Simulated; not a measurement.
# Simulated STM of Rh(100)-(3x1) missing row

Wanted: filled- and empty-state images of Rh(100)-(3x1) missing row.

Calculated with an electronic-structure code; plane-wave DFT, PBE-D3(BJ), built-in PAW, in the first sound run; inputs show where later runs differ.

### Step 1. The structure

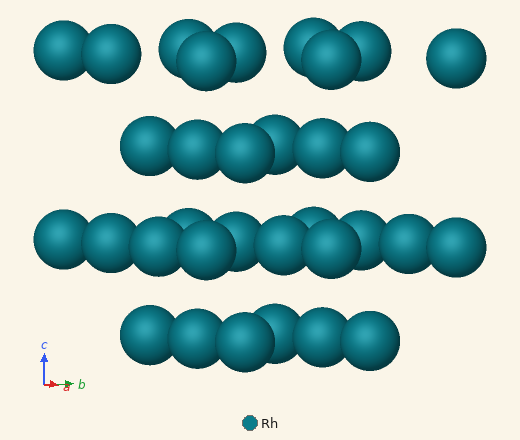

Start, viewed from the side, with the c axis up; rhodium blue. 1×2×1 cells are drawn. Some periodic images of atoms are drawn too.

The cell holds 11 atoms: 11 Rh. Cell: a = 8.061 Å, b = 2.687 Å, c = 22.700 Å, α = 90.0°, β = 90.0°, γ = 90.0°. Vacuum lies along c.

### Step 2. Relaxation

The structure is relaxed first, because levels and dipoles at a surface follow the positions of the outer atoms.

input.yaml

```yaml
crystal:
  lattice:
    - [8.0610173055, 0.0, 0.0]
    - [0.0, 2.6870057685, 0.0]
    - [0.0, 0.0, 22.7]
  atoms:
    - { symbol: Rh, position: [0.16666667, 0.5, 0.3744493392] }
    - { symbol: Rh, position: [0.5, 0.5, 0.3744493392] }
    - { symbol: Rh, position: [0.83333333, 0.5, 0.3744493392] }
    - { symbol: Rh, position: [0.0, 0.0, 0.4581497797] }
    - { symbol: Rh, position: [0.33333333, 0.0, 0.4581497797] }
    - { symbol: Rh, position: [0.66666667, 0.0, 0.4581497797] }
    - { symbol: Rh, position: [0.16666667, 0.5, 0.5418502203] }
    - { symbol: Rh, position: [0.5, 0.5, 0.5418502203] }
    - { symbol: Rh, position: [0.83333333, 0.5, 0.5418502203] }
    - { symbol: Rh, position: [0.0, 0.0, 0.6255506608] }
    - { symbol: Rh, position: [0.33333333, 0.0, 0.6255506608] }
kpoints:
  mp_grid: { grid: [4, 10, 1] }
hamiltonian:
  xc: pbe
  dispersion: d3bj
scf:
  occupations: { method: fermi_dirac, width: 0.1 }
  convergence: { dr2_threshold: 1.0e-08 }
efield:
  axis: 3
  dipole_correction: true
  ramp_position: 0.97
  ramp_width: 0.06
relax:
  f_tol: 0.015
  max_steps: 90
  constraints: [{ sites: [0, 1, 2, 3, 4, 5] }]
output:
  write_potential: true
  write_density: true
  volumetric_format: npy
```

Command:

```console
$ dft run input.yaml --threads 4 --pin off --max-ram 6144MiB --backend cpu --events-out ev --progress --plain --runs-dir out
```

Numbers of over 12 decimals in the logs are rounded to 6 here.

What it wrote:

```text
Engine: dft, x86_64-unknown-linux-gnu
Pseudopotentials: kind: paw
Pseudopotential: Rh, paw, valence charge 17, recommended cutoff 420 eV (normal), Rh.paw
Functional definition: PBE
  parameter kappa = 0.804
  parameter beta = 0.066725
  exchange = pbe_x(kappa = kappa, mu = beta*pi^2/3)
  correlation = pbe_c(beta = beta)
Crystal: 11 atoms, lattice volume = 491.682 Å³
Basis set: ecut = 420 eV, 9673 PW (Γ), exchange–correlation on 108×36×320 points (8 copies of the dense FFT grid, shifted against one another)
Bands: 113, of which v1, the nominal top of the filled ones, is band 94 counted from 1 (93 counted from 0)
Symmetry: 4 space group operations
Space group: Pmm2 (ITA 25), of the structure as read, at distance tolerance 7.9e-5 Å
k-points: 18 of 40
Non-local potential: Rh, projectors of the file, l = 0: 3, l = 1: 2, l = 2: 2, l = 3: 1
PAW form: soft (Blöchl's): semilocal exchange-correlation on the pseudo side does not see the compensation charge
PAW one-centre angular grid: Rh, 590 points (default); XC on 64 Gauss nodes
Initial density: superposition of atomic densities (neutral atoms: chi_scale 0, normalization atom), corrected by the library's trained network
Initial wavefunctions: pseudopotential atomic-orbital guess
Functional: x = pbe(κ = 0.804, μ = 0.219515), c = pbe(β = 0.066725)
SCF iter   1: F=—  HF=-70429.741452 eV  |F-HF|=—  |Δ(HF+E_count)|=         —  Δρ=8.49e-3  dr2=2.31e0  ethr=1.77e-3  p=0.039 e·Å  D=1.44e-2 V/Å  ΔV_dip=-0.33 eV  dr2_dipole=6.17e-1  V_vac-E_F(+/−)=4.48/4.81 eV  ⟨swp⟩=8.8  Hψ=9278  notcnv=0  defer=23
efield: sawtooth ramp at fractional position 0.9700 (set: `efield.ramp_position`, or a place that a band, a saddle search or an elastic batch's reference lends), width 0.0600; the density the first Hamiltonian is built on has a dipole p = 0.039 e·Å; the dipole correction subtracts the counter field D = 1.44e-2 V/Å, which shifts the + side's vacuum level by -0.33 eV against the − side's; the planar-averaged density in the ramp window peaks in size at 5.9e-6 e/Å³
preconditioner: auto → LDOS  [metal: Δε(μ)=0.002 eV  Ē_g=5.100 eV  σ=0.100 eV  W_gap=0.00  n_scr=72 (ndim 8)  ℏωp=16.7 eV  f_vac=0.614  D(μ)=20.73/eV (n_scr^D=170)  β→1.0]
SCF iter   2: F=—  HF=-70429.711509 eV  |F-HF|=—  |Δ(HF+E_count)|=   2.99e-2  Δρ=3.71e-3  dr2=5.21e-2  ethr=1.24e-3  p=0.036 e·Å  D=1.33e-2 V/Å  ΔV_dip=-0.30 eV  dr2_dipole=7.82e-5  V_vac-E_F(+/−)=4.73/5.04 eV  ⟨swp⟩=2.2  Hψ=2446  notcnv=0  defer=52
SCF iter   3: F=—  HF=-70429.714556 eV  |F-HF|=—  |Δ(HF+E_count)|=   3.05e-3  Δρ=2.09e-3  dr2=3.50e-2  ethr=2.78e-5  p=0.032 e·Å  D=1.19e-2 V/Å  ΔV_dip=-0.27 eV  dr2_dipole=2.05e-3  V_vac-E_F(+/−)=4.72/4.99 eV  ⟨swp⟩=3.7  Hψ=4966  notcnv=0  defer=52
SCF iter   4: F=—  HF=-70429.710421 eV  |F-HF|=—  |Δ(HF+E_count)|=   4.13e-3  Δρ=6.45e-4  dr2=3.36e-3  ethr=1.87e-5  p=0.033 e·Å  D=1.22e-2 V/Å  ΔV_dip=-0.28 eV  dr2_dipole=3.62e-4  V_vac-E_F(+/−)=4.74/5.02 eV  ⟨swp⟩=2.6  Hψ=2926  notcnv=0  defer=52
SCF iter   5: F=—  HF=-70429.710328 eV  |F-HF|=—  |Δ(HF+E_count)|=   9.25e-5  Δρ=1.12e-4  dr2=2.55e-4  ethr=1.80e-6  p=0.034 e·Å  D=1.24e-2 V/Å  ΔV_dip=-0.28 eV  dr2_dipole=1.16e-5  V_vac-E_F(+/−)=4.75/5.03 eV  ⟨swp⟩=1.3  Hψ=2065  notcnv=0  defer=52
SCF iter   6: F=—  HF=-70429.710383 eV  |F-HF|=—  |Δ(HF+E_count)|=   5.49e-5  Δρ=3.55e-5  dr2=2.06e-5  ethr=1.36e-7  p=0.034 e·Å  D=1.24e-2 V/Å  ΔV_dip=-0.28 eV  dr2_dipole=2.47e-8  V_vac-E_F(+/−)=4.75/5.04 eV  ⟨swp⟩=2.0  Hψ=3007  notcnv=0  defer=52
SCF iter   7: F=—  HF=-70429.709810 eV  |F-HF|=—  |Δ(HF+E_count)|=   5.73e-4  Δρ=1.51e-5  dr2=1.33e-6  ethr=1.10e-8  p=0.034 e·Å  D=1.24e-2 V/Å  ΔV_dip=-0.28 eV  dr2_dipole=1.06e-10  V_vac-E_F(+/−)=4.76/5.04 eV  ⟨swp⟩=2.3  Hψ=3334  notcnv=0  defer=52
SCF iter   8: F=—  HF=-70429.710382 eV  |F-HF|=—  |Δ(HF+E_count)|=   5.72e-4  Δρ=6.07e-6  dr2=2.93e-7  ethr=7.10e-10  p=0.034 e·Å  D=1.24e-2 V/Å  ΔV_dip=-0.28 eV  dr2_dipole=3.61e-9  V_vac-E_F(+/−)=4.76/5.04 eV  ⟨swp⟩=2.3  Hψ=3569  notcnv=0  defer=49
SCF iter   9: F=—  HF=-70429.710382 eV  |F-HF|=—  |Δ(HF+E_count)|=   6.70e-7  Δρ=2.59e-6  dr2=5.08e-8  ethr=1.57e-10  p=0.034 e·Å  D=1.24e-2 V/Å  ΔV_dip=-0.28 eV  dr2_dipole=9.03e-10  V_vac-E_F(+/−)=4.76/5.04 eV  ⟨swp⟩=2.6  Hψ=3250  notcnv=0  defer=49
SCF iter  10: F=-70429.710383 eV  HF=-70429.710382 eV  |F-HF|=5.20e-8  |Δ(HF+E_count)|=   2.84e-8  Δρ=8.87e-7  dr2=4.32e-9  ethr=5.35e-12  p=0.034 e·Å  D=1.24e-2 V/Å  ΔV_dip=-0.28 eV  dr2_dipole=2.03e-10  V_vac-E_F(+/−)=4.76/5.04 eV  ⟨swp⟩=10.2  Hψ=14795  notcnv=0
SCF 1 converged in 10 iterations: F = -70429.710383 eV  dr2 = 4.32e-9
  greatest PAW one-centre occupation: 1.000 electrons in one spin orbital (limit 2), on the Rh atom at site 5 (counted from 0), in its partial waves of l = 0
relax step   1: F+E_penalty+E_count = -70429.71038252 eV  Δ(F+E_penalty+E_count) = +0.000e0 eV  max|allowed force component| = 6.737e-1 eV/Å  Δτ_max = 0.0000 Å  (10 SCF iters, accepted)
Initial density: handed on by an earlier stage of this run
Initial wavefunctions: those handed on with the density
SCF iter   1: F=—  HF=-70429.938447 eV  |F-HF|=—  |Δ(HF+E_count)|=         —  Δρ=1.83e-2  dr2=8.22e0  ethr=3.10e-3  p=0.034 e·Å  D=1.24e-2 V/Å  ΔV_dip=-0.28 eV  dr2_dipole=2.14e0  V_vac-E_F(+/−)=4.72/5.00 eV  ⟨swp⟩=5.2  Hψ=5126  notcnv=0  defer=13
efield: sawtooth ramp at fractional position 0.9700 (set: `efield.ramp_position`, or a place that a band, a saddle search or an elastic batch's reference lends), width 0.0600; the density the first Hamiltonian is built on has a dipole p = 0.034 e·Å; the dipole correction subtracts the counter field D = 1.24e-2 V/Å, which shifts the + side's vacuum level by -0.28 eV against the − side's; the planar-averaged density in the ramp window peaks in size at 7.4e-6 e/Å³
preconditioner: auto → LDOS  [metal: Δε(μ)=0.012 eV  Ē_g=5.270 eV  σ=0.100 eV  W_gap=0.03  n_scr=72 (ndim 8)  ℏωp=16.7 eV  f_vac=0.622  D(μ)=20.78/eV (n_scr^D=170)  β→1.0]
SCF iter   2: F=—  HF=-70429.789455 eV  |F-HF|=—  |Δ(HF+E_count)|=   1.49e-1  Δρ=7.36e-3  dr2=2.23e-1  ethr=3.10e-3  p=0.030 e·Å  D=1.09e-2 V/Å  ΔV_dip=-0.25 eV  dr2_dipole=1.88e-2  V_vac-E_F(+/−)=4.83/5.08 eV  ⟨swp⟩=2.1  Hψ=2481  notcnv=0  defer=48
SCF iter   3: F=—  HF=-70429.796748 eV  |F-HF|=—  |Δ(HF+E_count)|=   7.29e-3  Δρ=4.73e-3  dr2=1.16e-1  ethr=1.19e-4  p=0.038 e·Å  D=1.41e-2 V/Å  ΔV_dip=-0.32 eV  dr2_dipole=4.40e-3  V_vac-E_F(+/−)=4.73/5.05 eV  ⟨swp⟩=2.8  Hψ=4036  notcnv=0  defer=52
[...]
SCF iter   9: F=—  HF=-70429.819008 eV  |F-HF|=—  |Δ(HF+E_count)|=   1.66e-6  Δρ=2.04e-6  dr2=4.24e-8  ethr=1.66e-10  p=0.031 e·Å  D=1.13e-2 V/Å  ΔV_dip=-0.26 eV  dr2_dipole=1.33e-9  V_vac-E_F(+/−)=4.80/5.05 eV  ⟨swp⟩=2.1  Hψ=2743  notcnv=0  defer=48
SCF iter  10: F=-70429.819008 eV  HF=-70429.819008 eV  |F-HF|=1.97e-8  |Δ(HF+E_count)|=   2.37e-7  Δρ=7.05e-7  dr2=6.62e-9  ethr=5.35e-12  p=0.031 e·Å  D=1.13e-2 V/Å  ΔV_dip=-0.26 eV  dr2_dipole=3.75e-10  V_vac-E_F(+/−)=4.80/5.05 eV  ⟨swp⟩=9.7  Hψ=13958  notcnv=0
SCF 3 converged in 10 iterations: F = -70429.819008 eV  dr2 = 6.62e-9
relax step   3: F+E_penalty+E_count = -70429.81900837 eV  Δ(F+E_penalty+E_count) = -3.241e-2 eV  max|allowed force component| = 6.705e-2 eV/Å  Δτ_max = 0.0659 Å  (10 SCF iters, accepted)
SCF iter   1: F=—  HF=-70429.820028 eV  |F-HF|=—  |Δ(HF+E_count)|=         —  Δρ=7.48e-4  dr2=7.01e-3  ethr=8.25e-5  p=0.031 e·Å  D=1.13e-2 V/Å  ΔV_dip=-0.26 eV  dr2_dipole=2.11e-3  V_vac-E_F(+/−)=4.80/5.06 eV  ⟨swp⟩=2.0  Hψ=3222  notcnv=0  defer=49
efield: sawtooth ramp at fractional position 0.9700 (set: `efield.ramp_position`, or a place that a band, a saddle search or an elastic batch's reference lends), width 0.0600; the density the first Hamiltonian is built on has a dipole p = 0.031 e·Å; the dipole correction subtracts the counter field D = 1.13e-2 V/Å, which shifts the + side's vacuum level by -0.26 eV against the − side's; the planar-averaged density in the ramp window peaks in size at 4.3e-6 e/Å³
preconditioner: auto → LDOS  [metal: Δε(μ)=0.020 eV  Ē_g=5.208 eV  σ=0.100 eV  W_gap=0.05  n_scr=72 (ndim 8)  ℏωp=16.7 eV  f_vac=0.619  D(μ)=20.79/eV (n_scr^D=170)  β→1.0]
SCF iter   2: F=—  HF=-70429.819894 eV  |F-HF|=—  |Δ(HF+E_count)|=   1.34e-4  Δρ=3.42e-4  dr2=5.22e-4  ethr=3.75e-6  p=0.031 e·Å  D=1.12e-2 V/Å  ΔV_dip=-0.25 eV  dr2_dipole=8.53e-5  V_vac-E_F(+/−)=4.80/5.06 eV  ⟨swp⟩=2.1  Hψ=3022  notcnv=0  defer=49
SCF iter   3: F=—  HF=-70429.819907 eV  |F-HF|=—  |Δ(HF+E_count)|=   1.29e-5  Δρ=2.21e-4  dr2=2.80e-4  ethr=2.79e-7  p=0.030 e·Å  D=1.12e-2 V/Å  ΔV_dip=-0.25 eV  dr2_dipole=2.63e-5  V_vac-E_F(+/−)=4.80/5.05 eV  ⟨swp⟩=2.8  Hψ=3807  notcnv=0  defer=49
SCF iter   4: F=—  HF=-70429.819875 eV  |F-HF|=—  |Δ(HF+E_count)|=   3.21e-5  Δρ=8.85e-5  dr2=2.42e-5  ethr=1.50e-7  p=0.030 e·Å  D=1.12e-2 V/Å  ΔV_dip=-0.25 eV  dr2_dipole=2.29e-6  V_vac-E_F(+/−)=4.80/5.05 eV  ⟨swp⟩=2.0  Hψ=2829  notcnv=0  defer=49
SCF iter   5: F=—  HF=-70429.819385 eV  |F-HF|=—  |Δ(HF+E_count)|=   4.90e-4  Δρ=2.39e-5  dr2=2.54e-6  ethr=1.29e-8  p=0.030 e·Å  D=1.12e-2 V/Å  ΔV_dip=-0.25 eV  dr2_dipole=2.75e-8  V_vac-E_F(+/−)=4.80/5.05 eV  ⟨swp⟩=2.0  Hψ=3289  notcnv=0  defer=49
SCF iter   6: F=—  HF=-70429.819944 eV  |F-HF|=—  |Δ(HF+E_count)|=   5.59e-4  Δρ=6.67e-6  dr2=2.54e-7  ethr=1.36e-9  p=0.030 e·Å  D=1.12e-2 V/Å  ΔV_dip=-0.25 eV  dr2_dipole=7.40e-10  V_vac-E_F(+/−)=4.80/5.05 eV  ⟨swp⟩=2.1  Hψ=3361  notcnv=0  defer=49
SCF iter   7: F=—  HF=-70429.819944 eV  |F-HF|=—  |Δ(HF+E_count)|=   4.31e-7  Δρ=1.74e-6  dr2=1.85e-8  ethr=1.36e-10  p=0.030 e·Å  D=1.12e-2 V/Å  ΔV_dip=-0.25 eV  dr2_dipole=1.55e-10  V_vac-E_F(+/−)=4.80/5.05 eV  ⟨swp⟩=2.0  Hψ=3107  notcnv=0  defer=49
SCF iter   8: F=-70429.819944 eV  HF=-70429.819944 eV  |F-HF|=6.02e-8  |Δ(HF+E_count)|=   5.69e-8  Δρ=6.12e-7  dr2=2.44e-9  ethr=5.35e-12  p=0.030 e·Å  D=1.12e-2 V/Å  ΔV_dip=-0.25 eV  dr2_dipole=1.45e-10  V_vac-E_F(+/−)=4.80/5.05 eV  ⟨swp⟩=9.7  Hψ=14195  notcnv=0
SCF 4 converged in 8 iterations: F = -70429.819944 eV  dr2 = 2.44e-9
relax step   4: F+E_penalty+E_count = -70429.81994445 eV  Δ(F+E_penalty+E_count) = -9.361e-4 eV  max|allowed force component| = 1.117e-2 eV/Å  Δτ_max = 0.0100 Å  (8 SCF iters, accepted)
NSCF: frozen V_eff on 18 k-points
the band table was solved once a step of the walk had ended and its energy, with any forces and stress, was formed, with the checks that follow a solve (10481 applications of the Hamiltonian). They found nothing against the state; the energy, forces and stress were not computed again (output.eigenvalues in the input reference)
WARN: The output density's exchange-correlation potential varies sharply where the density is thin. Do not read a vacuum level from v_tot or v_xc, or from such a field of the output density. On a cell that repeats whose density bears no net charge and no dipole along the vacuum's axis use v_es (v_loc + v_h of the components); under efield.dipole_correction with no amplitude use v_es + v_field, which holds any externa [...]
SCF converged after 8 iterations
Free energy (F): -70429.819944 eV
Harris-Foulkes:  -70429.819944 eV  (|F-HF|=6.02e-8)
Internal energy: -70429.142444 eV  (E = F + TS)
E sigma→0 (E₀):  -70429.481194 eV
Entropy (-TS):   -0.677500 eV (-61.591 meV/atom)
Fermi energy:    3.474199 eV
Dipole field:    D = 0.011230 V/Å  (p = 0.030513 e·Å, saw-weighted, corrected)
Work function:   Φ+ = 4.8001 eV   Φ− = 5.0550 eV
Levels:          The Fermi level and band energies are counted from a zero that moves with the ramp; work functions are not
--- Per-component energies (eV) ---
  E_band       = -4399.920083
  E_kinetic    = 6296.811665
  E_local      = -283622.999293  (includes V_loc(G=0)·N_el)
  E_nonlocal   = 3915.336866
  E_hartree    = 137524.848878
  E_xc         = -2429.788052
  E_vxc        = -3048.699024  (∫ρ·V_xc dr)
  E_paw        = -39461.487258  (= ΣΔE_a)
  E_vpaw       = -2990.666175  (= ΣTr[D̂ρ^β])
  E_aug_tail   = 0.009425  (compensation charges beyond the density's cutoff)
  E_efield     = 0.000171  (sawtooth field / dipole correction)
  E_vefield    = 0.593858  (∫n·V_field dr)
  E_ewald      = 107352.862266
  E_disp       = -4.737112  (pairwise vdW)
  E_smearing   = -0.677500  (= −TS)
  E_closure    = 0.000000  (closes the sum)
  Σ components = -70429.819944   (vs F -70429.819944, Δ=0.00e0)
--- Forces (eV/Å), atoms counted from 1 ---
  atom   1  Rh     0.00000000     0.00000000     0.60702918
  atom   2  Rh     0.02614486     0.00000000     0.30837629
  atom   3  Rh    -0.02614486     0.00000000     0.30837629
  atom   4  Rh    -0.15714381     0.00000000    -0.44656588
  atom   5  Rh     0.15714381     0.00000000    -0.44656588
  atom   6  Rh     0.00000000     0.00000000    -0.31197155
  atom   7  Rh     0.00000000     0.00000000    -0.00317782
  atom   8  Rh     0.01116606     0.00000000    -0.00579119
  atom   9  Rh    -0.01116606     0.00000000    -0.00579119
  atom  10  Rh    -0.00673859     0.00000000    -0.00195391
  atom  11  Rh     0.00673859     0.00000000    -0.00195391
  max |Σ_I F_I| component: 1.04e-5 eV/Å
--- Band table (eV; the first three rows and the last of 18) ---
  k-point 0: bands = [... 90 lower, 3.1024, 3.2128, 3.2389, 3.2685, 3.4129, 3.5526, 3.5889, 3.7036, ... 15 higher]
  k-point 1: bands = [... 90 lower, 3.0639, 3.1673, 3.2689, 3.3021, 3.3185, 3.5174, 3.6048, 3.6276, ... 15 higher]
  k-point 2: bands = [... 90 lower, 2.9094, 2.9898, 3.0822, 3.2917, 3.3594, 3.4615, 3.5117, 3.6052, ... 15 higher]
  k-point 17: bands = [... 90 lower, 3.7196, 3.7916, 3.9738, 3.9771, 4.1569, 4.3550, 4.4921, 4.6195, ... 15 higher]
--- Relaxed structure (4 steps of the walk, 4 accepted, 0 SCFs on fresh bases) ---
  F+E_penalty+E_count = -70429.81994445 eV   max|allowed force component| = 1.117e-2 eV/Å
  atoms:
    - { symbol: Rh, position: [0.166667, 0.5, 0.3744493392] }
    - { symbol: Rh, position: [0.500000, 0.5, 0.3744493392] }
    - { symbol: Rh, position: [0.833333, 0.5, 0.3744493392] }
    - { symbol: Rh, position: [1.6666666607429387e-9, 0.0, 0.4581497797] }
    - { symbol: Rh, position: [0.333333, 0.0, 0.4581497797] }
    - { symbol: Rh, position: [0.666667, 0.0, 0.4581497797] }
    - { symbol: Rh, position: [0.166667, 0.5, 0.539397] }
    - { symbol: Rh, position: [0.506210, 0.5, 0.542710] }
    - { symbol: Rh, position: [0.827123, 0.5, 0.542710] }
    - { symbol: Rh, position: [0.00326021, 0.0, 0.620213] }
    - { symbol: Rh, position: [0.330073, 0.0, 0.620213] }
```

The job ended after 91 s (4 threads of Intel Xeon Platinum 8259CL at 2.50GHz (Skylake/Cascade Lake), shared host; peak memory 1.7 GiB).

Step by step:

```
step  energy less that of the first step (eV)  largest force component (eV/Å)
   1                                   0.0000                          0.6737
   2                                  -0.0762                          0.4304
   3                                  -0.1086                          0.0670
   4                                  -0.1096                          0.0112
```

The run keeps the 4 symmetry operations that it works with, so distortions that break them were not tested.

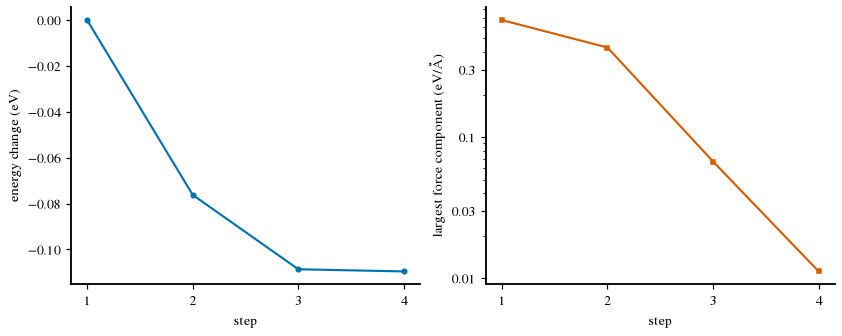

Energy and largest force along the relaxation.

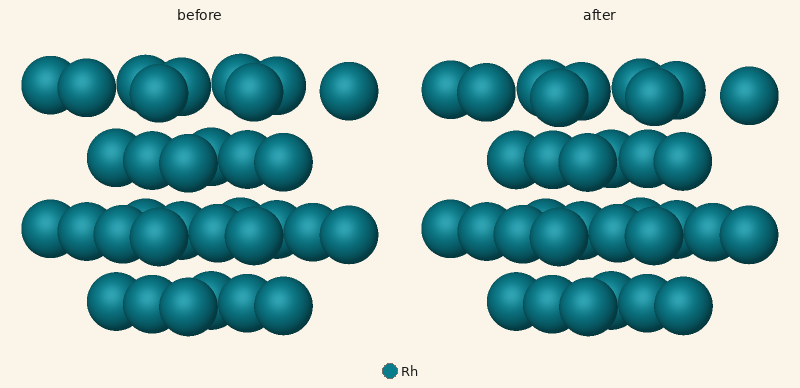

The structure before and after the relaxation, drawn at the same scale.

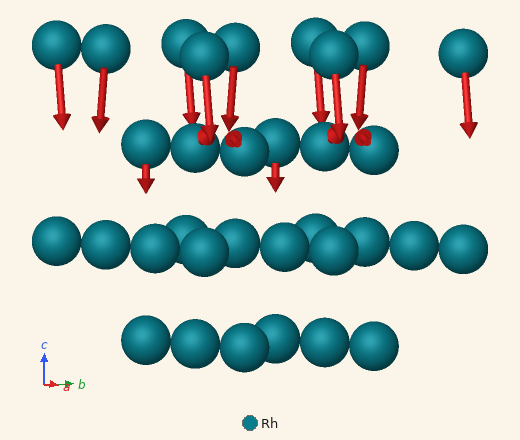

Displacements in the relaxation, exaggerated; the longest in the cell stands for 0.12 Å. 1×2×1 cells are drawn. Some periodic images of atoms are drawn too.

The atoms that moved most (Å):

```csv
atom,dx,dy,dz,length
Rh10,0.026,0.000,-0.121,0.124
Rh11,-0.026,0.000,-0.121,0.124
Rh7,0.000,0.000,-0.056,0.056
Rh8,0.050,0.000,0.020,0.054
Rh9,-0.050,0.000,0.020,0.054
```

Final coordinates:

```cif
data_structure
_symmetry_space_group_name_H-M 'P 1'
_symmetry_Int_Tables_number 1
_cell_length_a 8.0610
_cell_length_b 2.6870
_cell_length_c 22.7000
_cell_angle_alpha 90.000
_cell_angle_beta 90.000
_cell_angle_gamma 90.000
_cell_volume 491.68
loop_
_atom_site_label
_atom_site_type_symbol
_atom_site_fract_x
_atom_site_fract_y
_atom_site_fract_z
_atom_site_occupancy
Rh1 Rh 0.16667 0.50000 0.37445 1
Rh2 Rh 0.50000 0.50000 0.37445 1
Rh3 Rh 0.83333 0.50000 0.37445 1
Rh4 Rh 0.00000 0.00000 0.45815 1
Rh5 Rh 0.33333 0.00000 0.45815 1
Rh6 Rh 0.66667 0.00000 0.45815 1
Rh7 Rh 0.16667 0.50000 0.53940 1
Rh8 Rh 0.50621 0.50000 0.54271 1
Rh9 Rh 0.82712 0.50000 0.54271 1
Rh10 Rh 0.00326 0.00000 0.62021 1
Rh11 Rh 0.33007 0.00000 0.62021 1
```

Numbers from this step:

```yaml
energy_at_zero_smearing: -70429.4812 eV
work_function_upper_face: 4.800 eV
work_function_lower_face: 5.055 eV
dipole_along_the_normal: 0.03051 e·Å
step_between_the_vacuum_levels: -0.2549 eV
```

The relaxation took 4 steps and lowered the energy by 0.11 eV; the largest force on the free atoms ends at 0.011 eV/Å.

The work function of the upper face is 4.80 eV.

(Part 1 of 3 ends here.)

[Logs are printed without paths, hosts, clocks, repeated set-up lines and the standing remarks that a program may print on its own settings, such as how far it seeks lower states.]

[Hosts, paths, dates, database ids (printed as entryN), source tags and the programs' standing remarks are cut or masked in the printed files.]
